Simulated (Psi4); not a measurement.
## Single-point calculation, with input and output: CH6NPSi

CH6NPSi, SMILES C1NP[SiH2]1, computed with HF/6-311+G**, RHF (Psi4 1.11).

The geometry comes from this level: PBE0-D4/def2-TZVP.

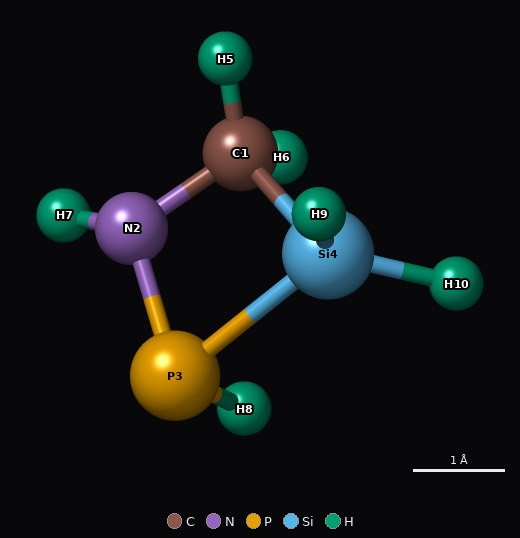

Figure 1. The structure as given in the input (ball-and-stick view, seen at a tilt; atoms are numbered from 1 in the order of the input).

Input (calc.dat):
```
memory 1600 mb

molecule m {
  0 1
  C     -0.518900     0.753700    -0.280300
  N      0.388700     0.867200     0.865200
  P      0.973900    -0.716000     1.275900
  Si     0.382300    -0.797300    -0.907400
  H     -0.525900     1.647300    -0.910700
  H     -1.554200     0.512400     0.003600
  H      0.126500     1.500500     1.609100
  H     -0.253100    -1.393600     1.631500
  H      1.493100    -0.499900    -1.848100
  H     -0.429200    -1.925500    -1.435800
  symmetry c1
}

set {
  basis 6-311+G**
  scf_type df
}

E, wfn = energy('scf', return_wfn=True)
print_variables()
```

Launched with:
```bash
psi4 -i calc.dat -o calc.out -n 1
```

Log:
```
Psi4 1.11 release

   => Loading Basis Set <=

    Name: 6-311+G**
    Role: ORBITAL
    Keyword: BASIS

         ---------------------------------------------------------
                                   SCF
                              RHF Reference
                        1 Threads,   1525 MiB Core
         ---------------------------------------------------------

  ==> Geometry <==

    Molecular point group: c1
    Full point group: C1

    Geometry (in Angstrom), charge = 0, multiplicity = 1:

       Center              X                  Y                   Z               Mass
    ------------   -----------------  -----------------  -----------------  -----------------
         C           -0.946648059054     1.011449563180    -0.521256162388    12.000000000000
         N           -0.039048059054     1.124949563180     0.624243837612    14.003074004430
         P            0.546151940946    -0.458250436820     1.034943837612    30.973761998420
         SI          -0.045448059054    -0.539550436820    -1.148356162388    27.976926534650
         H           -0.953648059054     1.905049563180    -1.151656162388     1.007825032230
         H           -1.981948059054     0.770149563180    -0.237356162388     1.007825032230
         H           -0.301248059054     1.758249563180     1.368143837612     1.007825032230
         H           -0.680848059054    -1.135850436820     1.390543837612     1.007825032230
         H            1.065351940946    -0.242150436820    -2.089056162388     1.007825032230
         H           -0.856948059054    -1.667750436820    -1.676756162388     1.007825032230

  Running in c1 symmetry.

  Rotational constants: A =      0.22311  B =      0.15615  C =      0.10148 [cm^-1]
  Rotational constants: A =   6688.62330  B =   4681.19162  C =   3042.30673 [MHz]
  Nuclear repulsion =  222.369200712179634

  Charge       = 0
  Multiplicity = 1
  Electrons    = 48
  Nalpha       = 24
  Nbeta        = 24

  ==> Algorithm <==

  SCF Algorithm Type is DF.
  DIIS enabled.
  MOM disabled.
  Fractional occupation disabled.
  Guess Type is SAD.
  Energy threshold   = 1.00e-06
  Density threshold  = 1.00e-06
  Integral threshold = 1.00e-12

  ==> Primary Basis <==

  Basis Set: 6-311+G**
    Blend: 6-311+G**
    Number of shells: 72
    Number of basis functions: 140
    Number of Cartesian functions: 144
    Spherical Harmonics?: true
    Max angular momentum: 2

   => Loading Basis Set <=

    Name: (6-311+G** AUX)
    Role: JKFIT
    Keyword: DF_BASIS_SCF

  ==> Integral Setup <==

  DFHelper Memory: AOs need 0.105 GiB; user supplied 1.118 GiB.
  SCF_SUBTYPE=INCORE selected. In-core MEM_DF algorithm will be used.
  Using in-core AOs.

  ==> MemDFJK: Density-Fitted J/K Matrices <==

    J tasked:                   Yes
    K tasked:                   Yes
    wK tasked:                   No
    Memory [MiB]:              1144
    Algorithm:                 Core
    Schwarz Cutoff:           1E-12
    Mask sparsity (%):       1.8878
    Fitting Condition:        1E-10

   => Auxiliary Basis Set <=

  Basis Set: (6-311+G** AUX)
    Blend: HEAVY-AUG-CC-PVTZ-JKFIT
    Number of shells: 204
    Number of basis functions: 680
    Number of Cartesian functions: 832
    Spherical Harmonics?: true
    Max angular momentum: 4

  Minimum eigenvalue in the overlap matrix is 1.9904442586E-04.
  Reciprocal condition number of the overlap matrix is 2.0226015606E-05.
    Using symmetric orthogonalization.

  ==> Pre-Iterations <==

  SCF Guess: Superposition of Atomic Densities via on-the-fly atomic UHF (no occupation information).

   -------------------------
    Irrep   Nso     Nmo
   -------------------------
     A        140     140
   -------------------------
    Total     140     140
   -------------------------

  ==> Iterations <==

                           Total Energy        Delta E     RMS |[F,P]|

   @DF-RHF iter SAD:  -725.19721770967067   -7.25197e+02   0.00000e+00
   @DF-RHF iter   1:  -725.34391012231049   -1.46692e-01   3.67129e-03 ADIIS/DIIS
   @DF-RHF iter   2:  -725.44102436992057   -9.71142e-02   2.08420e-03 ADIIS/DIIS
   @DF-RHF iter   3:  -725.48047085643827   -3.94465e-02   4.21148e-04 ADIIS/DIIS
   @DF-RHF iter   4:  -725.48289749708806   -2.42664e-03   1.11802e-04 ADIIS/DIIS
   @DF-RHF iter   5:  -725.48310393861675   -2.06442e-04   2.54767e-05 DIIS
   @DF-RHF iter   6:  -725.48311787820660   -1.39396e-05   8.35102e-06 DIIS
   @DF-RHF iter   7:  -725.48311974395870   -1.86575e-06   1.97267e-06 DIIS
   @DF-RHF iter   8:  -725.48311988594185   -1.41983e-07   5.87567e-07 DIIS
  Energy and wave function converged.

  ==> Post-Iterations <==

    Orbital Energies [Eh]
    ---------------------

    Doubly Occupied:

       1A    -79.948591     2A    -68.787084     3A    -15.555618
       4A    -11.249322     5A     -7.489655     6A     -6.134005
       7A     -5.383637     8A     -5.382869     9A     -5.382412
      10A     -4.240840    11A     -4.240241    12A     -4.240075
      13A     -1.195148    14A     -0.899539    15A     -0.829711
      16A     -0.673673    17A     -0.651236    18A     -0.601866
      19A     -0.556847    20A     -0.486288    21A     -0.447639
      22A     -0.437659    23A     -0.377701    24A     -0.346908

    Virtual:

      25A      0.056237    26A      0.059980    27A      0.063436
      28A      0.080212    29A      0.088760    30A      0.100101
      31A      0.105209    32A      0.111207    33A      0.119788
      34A      0.130153    35A      0.146146    36A      0.153196
      37A      0.178556    38A      0.192336    39A      0.196782
      40A      0.203723    41A      0.223583    42A      0.231991
      43A      0.254600    44A      0.278990    45A      0.292219
      46A      0.310662    47A      0.332556    48A      0.344557
      49A      0.353839    50A      0.385825    51A      0.394590
      52A      0.405267    53A      0.424090    54A      0.444372
      55A      0.455888    56A      0.513068    57A      0.515146
      58A      0.542619    59A      0.597159    60A      0.616897
      61A      0.640728    62A      0.676273    63A      0.727497
      64A      0.788519    65A      0.811387    66A      0.847171
      67A      0.863940    68A      0.881481    69A      0.898542
      70A      0.922655    71A      0.959897    72A      0.978723
      73A      1.024151    74A      1.083042    75A      1.087579
      76A      1.112169    77A      1.129364    78A      1.146906
      79A      1.233323    80A      1.254959    81A      1.274350
      82A      1.344782    83A      1.450121    84A      1.465663
      85A      1.543684    86A      1.593279    87A      1.644335
      88A      1.668674    89A      1.692724    90A      1.711456
      91A      1.728971    92A      1.759125    93A      1.796516
      94A      1.839524    95A      1.844892    96A      1.892663
      97A      1.938296    98A      1.955321    99A      1.984585
     100A      2.003276   101A      2.042730   102A      2.149220
     103A      2.211097   104A      2.229660   105A      2.263624
     106A      2.311909   107A      2.361805   108A      2.411796
     109A      2.509790   110A      2.688899   111A      2.694581
     112A      2.815978   113A      2.848594   114A      2.921533
     115A      2.949484   116A      2.980386   117A      2.993860
     118A      3.018119   119A      3.037127   120A      3.087081
     121A      3.154896   122A      3.409592   123A      3.572416
     124A      3.952178   125A      4.101547   126A      4.415901
     127A      4.750490   128A      5.268998   129A      6.159465
     130A      7.615152   131A     12.254553   132A     12.321087
     133A     12.378287   134A     14.874925   135A     14.894208
     136A     14.986567   137A     24.985902   138A     36.954611
     139A    143.940375   140A    166.244574

    Final Occupation by Irrep:
              A
    DOCC [    24 ]
    NA   [    24 ]
    NB   [    24 ]

  @DF-RHF Final Energy:  -725.48311988594185

   => Energetics <=

    Nuclear Repulsion Energy =            222.3692007121796337
    One-Electron Energy =               -1444.6275265710346503
    Two-Electron Energy =                 496.7752059729131133
    Total Energy =                       -725.4831198859418464

Computation Completed

Properties will be evaluated at   0.000000,   0.000000,   0.000000 [a0]

Properties computed using the SCF density matrix

 Multipole Moments:

 ------------------------------------------------------------------------------------
     Multipole            Electronic (a.u.)      Nuclear  (a.u.)        Total (a.u.)
 ------------------------------------------------------------------------------------

 L = 1.  Multiply by 2.5417464519 to convert [e a0] to [Debye]
 Dipole X            :          3.3059106           -3.9807210           -0.6748104
 Dipole Y            :         -1.6452441            1.7075169            0.0622728
 Dipole Z            :          2.9471935           -3.2253766           -0.2781831
 Magnitude           :                                                    0.7325523

 ------------------------------------------------------------------------------------

	total time  =          3 seconds =       0.05 minutes

  Variable Map:
  ----------------------------------------------------------------------------
  "CURRENT ENERGY"           =>    -725.483119885942
  "CURRENT REFERENCE ENERGY" =>    -725.483119885942
  "DD SOLVATION ENERGY"      =>       0.000000000000
  "HF KINETIC ENERGY"        =>     725.397984557109
  "HF POTENTIAL ENERGY"      =>   -1450.881104443051
  "HF TOTAL ENERGY"          =>    -725.483119885942
  "HF VIRIAL RATIO"          =>       2.000117363614
  "NUCLEAR REPULSION ENERGY" =>     222.369200712180
  "ONE-ELECTRON ENERGY"      =>   -1444.627526571035
  "PCM POLARIZATION ENERGY"  =>       0.000000000000
  "PE ENERGY"                =>       0.000000000000
  "SCF ITERATION ENERGY"     =>    -725.483119885942
  "SCF ITERATIONS"           =>       8.000000000000
  "SCF TOTAL ENERGY"         =>    -725.483119885942
  "TWO-ELECTRON ENERGY"      =>     496.775205972913

  Array Variable Map:
  ----------------------------------------------------------------------------
  "CURRENT DIPOLE"           =>      -0.674810401458 ... -0.278183133276 1 by 3
  "SCF DIPOLE"               =>      -0.674810401458 ... -0.278183133276 1 by 3
  "SCF TOTAL ENERGIES"       =>    -725.197217709671 ... -725.483119885942 1 by 9

    Psi4 run time: 0:00:03.10
```

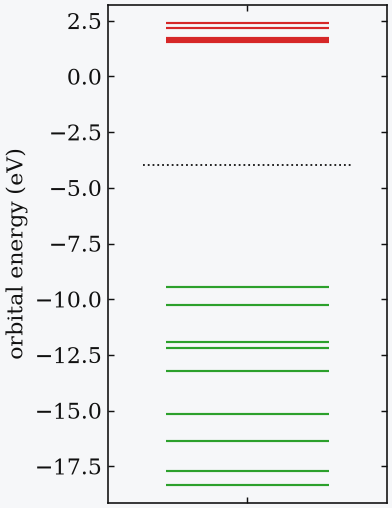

Figure 2. Orbital energies near the frontier; the dotted line parts filled from empty levels, and levels within 0.02 eV of each other stand side by side. Highest filled −9.44 eV, lowest empty 1.53 eV, 10.97 eV apart.

Summary:

| quantity | value |
| --- | --- |
| outcome | converged |
| total energy | −725.483120 hartree |
| basis functions | 140 |
| HOMO | −9.44 eV |
| LUMO | 1.53 eV |
| dipole moment | 1.86 D |
| hardware | 1 thread of Intel Xeon @ 2.50GHz (Skylake/Cascade Lake), 12 GiB of memory available, shared host |
| wall time | 4.8 s |
| peak memory | 0.32 GiB |
